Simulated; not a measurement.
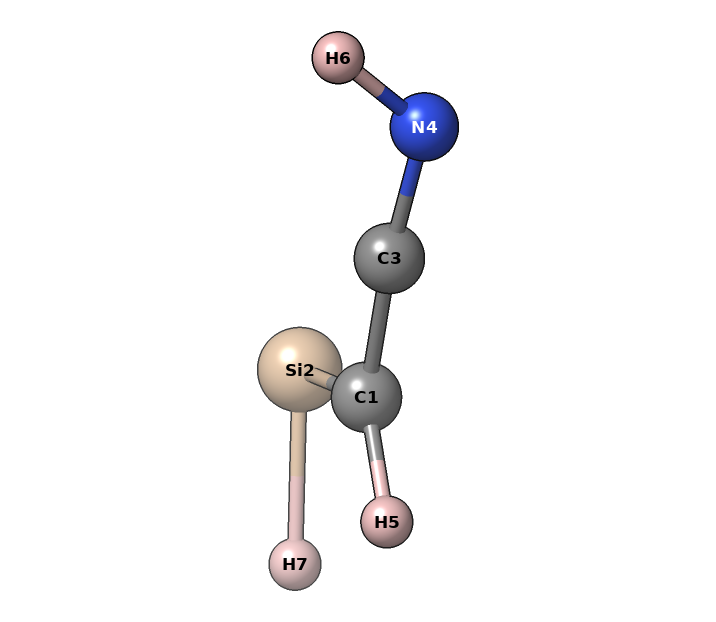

Si2 lies behind C1. The molecule seen a little off the C1–Si2 bond, C1 in front. Atoms fade into the background with distance from the viewer. Computed geometry: PBE-D4/def2-SVP optimisation. No frequency run is at hand to confirm it as a minimum.

### What is the torsion angle C3–C1–Si2–H7? The sign is positive where the front bond must turn clockwise to cover the back bond.

−179°, antiperiplanar (anti).

The calculation behind this (7 atoms in its input) needed 24 s on 2 threads of Intel Xeon 6975P-C. The host was shared, so the time is rough. The program was a development build.
